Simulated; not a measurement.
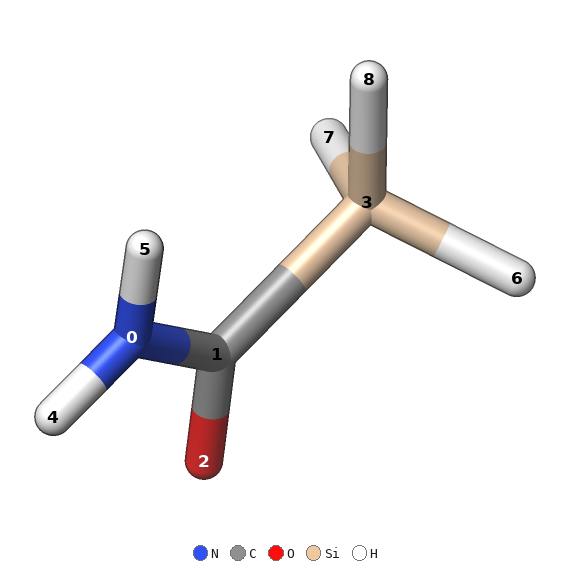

The structure as it stands in the input. Atoms are numbered from 0, in the order of the input.

The calculation was set up as follows.

```yaml
crystal:
  periodic: [false, false, false]
  atoms:
    - {symbol: N, position_ang: [0.483971, 1.354198, -0.601831]}
    - {symbol: C, position_ang: [0.585206, 0.006759, -0.516023]}
    - {symbol: O, position_ang: [1.396400, -0.635363, -1.154985]}
    - {symbol: Si, position_ang: [-0.603148, -0.935918, 0.665837]}
    - {symbol: H, position_ang: [1.104547, 1.853844, -1.220421]}
    - {symbol: H, position_ang: [-0.191665, 1.868123, -0.066665]}
    - {symbol: H, position_ang: [-1.384475, -1.892342, -0.152638]}
    - {symbol: H, position_ang: [0.228835, -1.657705, 1.656762]}
    - {symbol: H, position_ang: [-1.531073, -0.007896, 1.372763]}
basis:
  gaussian: {orbitals: def2-SVP}
hamiltonian: {xc: {name: PBE}, dispersion: d3bjatm}
md: {timestep: 1 fs, n_steps: 50, ensemble: nvt_nose_hoover, temperature: 1500, initial_velocities: maxwell_boltzmann, seed: 387}
```

It was started with:

```sh
dft run in.yaml --threads 2 --pin off --events-out ev --progress --plain --max-ram 4352MiB
```

What the program printed (its end):

```
mean field -12516.85303427 eV, -459.9858647819 hartree, gradient 2.8e-5 eV, S^2 0.000000; 1 other end points of the search recorded, 0 dependent functions left out
the calculation of the forces begins
reference -12516.85306660 eV, -459.9858659696 hartree; 20, 20 occupied and 65, 65 virtual orbitals, 959 factors
md step    50: t =    50.00 fs  T =   685.3 K  F+E_penalty+E_count = -12517.01871256 eV  E_kin = 0.620057 eV  conserved = -12516.48188082 eV  (29 SCF iters, 3 dispersion substeps)
Total energy: -12517.01874489 eV, -459.9919545345 hartree
Atom 0 at     0.491748     1.432918    -0.701788 Å, force    -0.448387    -3.411213     2.027604 eV/Å
Atom 1 at     0.570484     0.026100    -0.431328 Å, force     2.856730     0.637078    -3.076198 eV/Å
Atom 2 at     1.446179    -0.628472    -1.086556 Å, force    -2.130334     0.821340     1.333838 eV/Å
Atom 3 at    -0.618774    -0.994021     0.660166 Å, force    -1.754006     4.320146    -0.017079 eV/Å
Atom 4 at     0.696707     1.726406    -1.627813 Å, force     0.521913     0.685153    -1.018332 eV/Å
Atom 5 at    -0.014612     1.953763    -0.017151 Å, force    -0.757895     1.027575     0.134409 eV/Å
Atom 6 at    -1.842854    -1.334385    -0.108589 Å, force    -0.183413    -0.150038    -0.189456 eV/Å
Atom 7 at     0.143026    -2.049050     1.015764 Å, force     1.727808    -2.859191     1.261417 eV/Å
Atom 8 at    -1.043469     0.052453     1.779265 Å, force     0.167583    -1.070851    -0.456203 eV/Å
Dipole moment:    -0.447978     0.379349     0.163300 e Å
```

The calculation finished and met its thresholds.

The calculation behind this (9 atoms in its input) took 60 s of wall time on 2 threads of Arm Neoverse V1. The host was shared with other jobs. The program was a development build.
